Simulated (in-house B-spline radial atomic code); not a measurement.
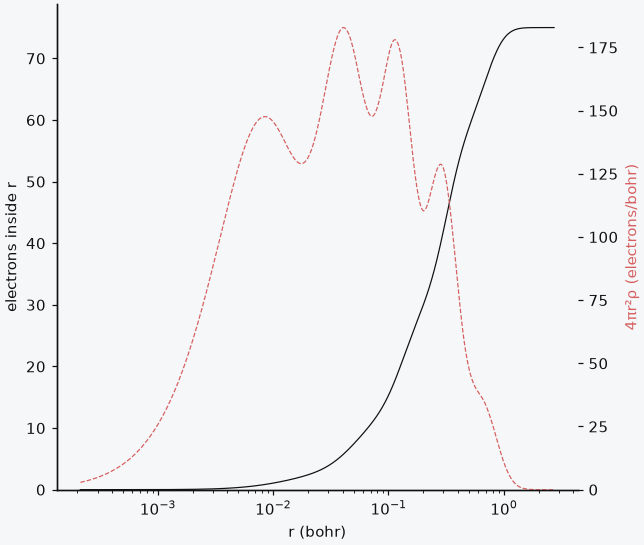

Pu¹⁹⁺ (Z = 94, 75 electrons); electrons: [Xe] 4f14 5d7 (open shells shared over both j by 2j + 1). Method: Dirac-Coulomb BLYP, spherical fractional occupations, Fermi nucleus, basis-set limit; computed with an in-house B-spline radial code.

The plot shows the number of electrons inside radius r (solid) and the radial density 4πr²ρ (dashed).

Describe it and give its main numbers.

The count levels off at 75 electrons. Half of them lie within 0.264 bohr, 90 % within 0.726 bohr and 99 % within 1.14 bohr. The radial density has minima at 0.018, 0.072 and 0.20 bohr, where the count stands at 2.1, 10.9 and 30.1; these part the shells that the density resolves.

Time and hardware: the run behind this took 1.4 s on one thread (processor not recorded).
